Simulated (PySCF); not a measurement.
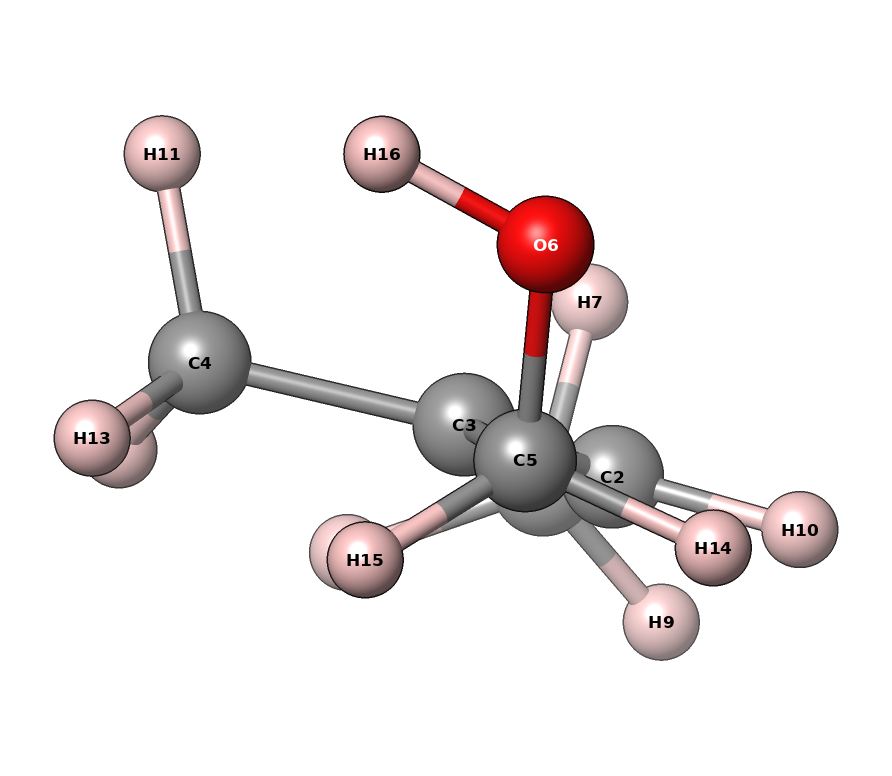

C3 lies behind C5. The molecule seen a little off the C5–C3 bond, C5 in front. Atoms fade into the background with distance from the viewer. Geometry: a frame of a GFN2-xTB molecular-dynamics simulation, not a minimum.

### What is the torsion angle O6–C5–C3–C4? The sign is positive where the front bond must turn clockwise to cover the back bond.

−77°, synclinal (gauche).

Run time: the PBE0/pcSseg-1 NMR shielding run behind this (16 atoms in its input) took 54 s on one thread (processor not recorded).
